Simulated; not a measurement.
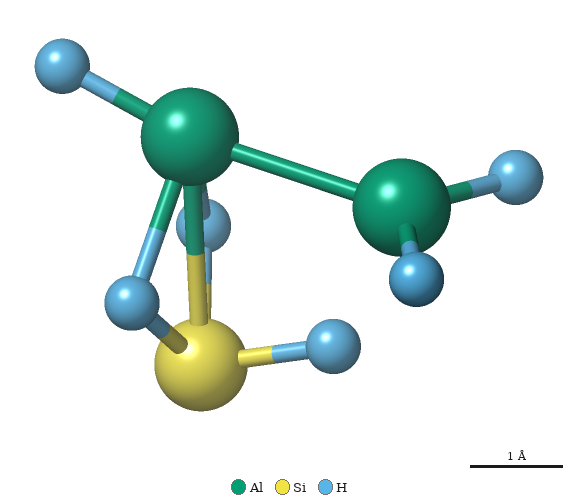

Figure made from data computed with an electronic-structure code.

Every bond is drawn as one stick, whatever its order.

### Which formula does it have?

Al2H6Si, 9 atoms: 2 aluminium, 6 hydrogen and 1 silicon.

### How many bonds of each kind are drawn?

5 Al–H, 3 Si–H, 1 Al–Al, 1 Al–Si. Sticks follow a distance rule.

Cost: the run behind this (9 atoms in its input) needed 31 s on 2 threads of Arm Neoverse V1. The host was shared, so the time is rough. The program was a development build.
